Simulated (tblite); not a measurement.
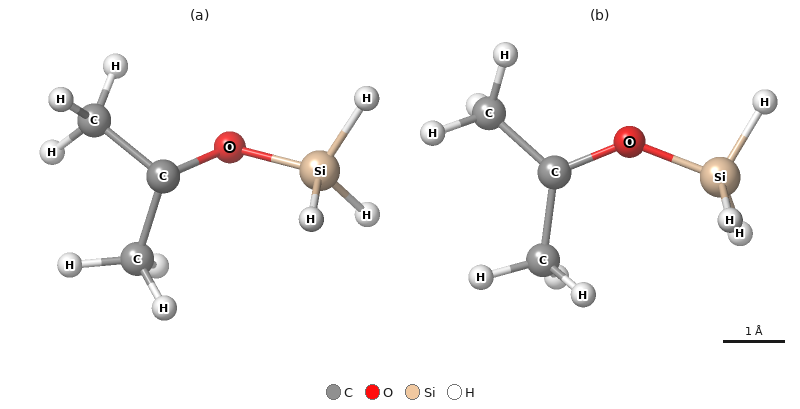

The structure of C3H9OSi (multiplicity 2) before (left) and after (right) a relaxation, at one scale.

A ball-and-stick model, seen face on.

Level of theory: tblite 0.8.0, GFN2-xTB geometry optimisation, gas phase. 

### What changed between the two?

The largest move after the best rigid fit is that of an H atom, 1.03 Å. By element the largest moves are H 1.03 Å, O 0.59 Å, C 0.27 Å, Si 0.11 Å. Near-neighbour distances that change, for instance: O–Si 1.705 → 1.619 Å, C–O 1.395 → 1.347 Å, C–C 1.522 → 1.485 Å, C–H 1.121 → 1.087 Å. Bond angles that change, for instance: C–O–Si 113.4° → 136.7°, C–C–C 105.2° → 121.6°, O–Si–H 112.9° → 99.2°. Among other motions, groups turn about O–Si by about 65°. Over 156 geometry steps the energy falls by 1.082 eV.

Time and hardware: the GFN2-xTB geometry optimisation behind this (14 atoms in its input) needed 0.76 s of wall time on one thread of Arm Neoverse V1, with a peak memory of 0.18 GiB. The host was shared with other jobs.
